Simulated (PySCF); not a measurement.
The calculation's input:

```
mol = gto.M(atom='''
La     0.11630     1.42161     0.00000
P     -0.00815    -0.19416     2.65986
H      1.26918    -0.49303     3.20678
H     -0.68931     0.49390     3.70025
H     -0.66445    -1.45126     2.57206
P     -0.00815    -0.19416    -2.65986
H      1.26918    -0.49303    -3.20678
H     -0.66445    -1.45126    -2.57206
H     -0.68931     0.49390    -3.70025''',
    basis={'La': 'lcecp-1-SVP', 'P': 'def2-SVP', 'H': 'def2-SVP'},
    ecp={'La': 'lcecp-1-SVP'},
    charge=3, spin=0)
mf = dft.RKS(mol, xc='TPSS')
mf.grids.atom_grid = (75, 302)  # f atoms: at least (60, 302), unpruned
mf = mf.density_fit()  # La AutoAux, P def2-universal-JKFIT, H def2-universal-JKFIT
mf.conv_tol = 1e-09; mf.max_cycle = 55
mf.kernel(dm0)
```

Run with:

```sh
OMP_NUM_THREADS=2 python run.py
```

Core potentials replace the inner electrons of La.

All numbers below come from PySCF 2.14.0, RKS TPSS, La lcecp-1-SVP with ECP46, P def2-SVP, H def2-SVP; non-relativistic Hamiltonian with scalar-relativistic core potentials where named; density fitting.

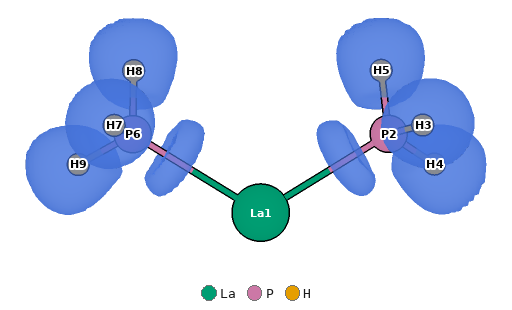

H6LaP2 (charge +3). Isosurface of the ELF at 0.85 (blue), seen across its widest extent. Core shells and regions of very low density are left out.

**Identify the bonds, lone pairs and shells in this picture.**

At this value the surface marks out six regions around hydrogen nuclei and two lobes of the valence shell of P pointing towards La.

Values along some short contacts:
La–P (3.11 Å): the ELF peaks at about 1 in the valence shell of P, 1.1 Å from its nucleus, and is about 0.60 at the midpoint. P–H (1.42 Å): the ELF climbs to about 1 towards the hydrogen, as it does in any bond to H.

The PySCF run behind this (9 atoms in its input) took 44 s on 2 threads of Arm Neoverse V1. The host was shared with other jobs.
